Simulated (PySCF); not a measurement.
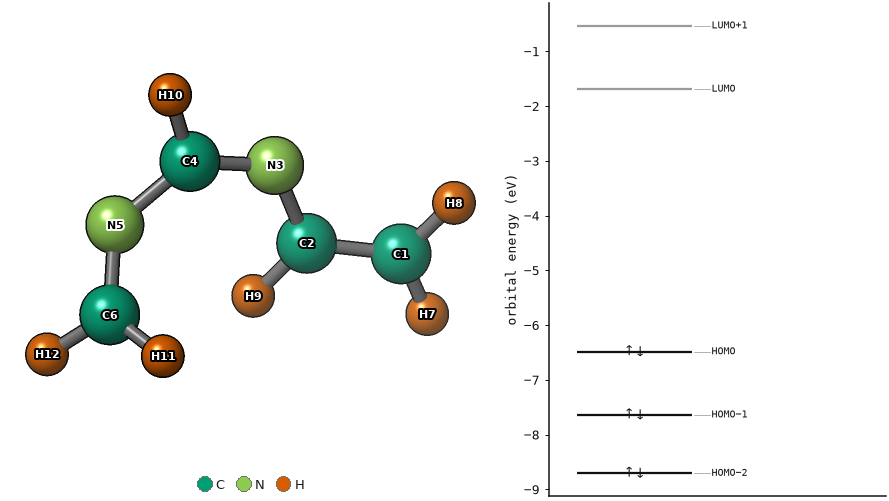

C₄H₆N₂, SMILES C=C/N=C\N=C. Kohn-Sham orbital energies near the frontier, PBE0/def2-SVPD with PySCF, at a GFN2-xTB geometry (no frequency check), isolated molecule; empty levels in grey, levels within 0.03 eV side by side.

Q: Where do the frontier orbitals lie?

A: HOMO at −6.48 eV, LUMO at −1.69 eV, 4.80 eV apart.

Q: On which atoms do HOMO and LUMO mostly sit?

A: HOMO: C1 24 %, N3 21 %, N5 16 %. LUMO: C6 33 %, N5 26 %, N3 11 % (Löwdin shares).

Known limits of this run: the tight-binding geometry is rougher than a DFT one and adds to the error; one conformer of a flexible molecule; empty levels above zero depend strongly on the basis.

Timing: the TDDFT PBE0/def2-SVPD run behind this (12 atoms in its input) needed 24 s of wall time on one thread of Arm Neoverse N1, with a peak memory of 0.73 GiB. The host was shared with other jobs.
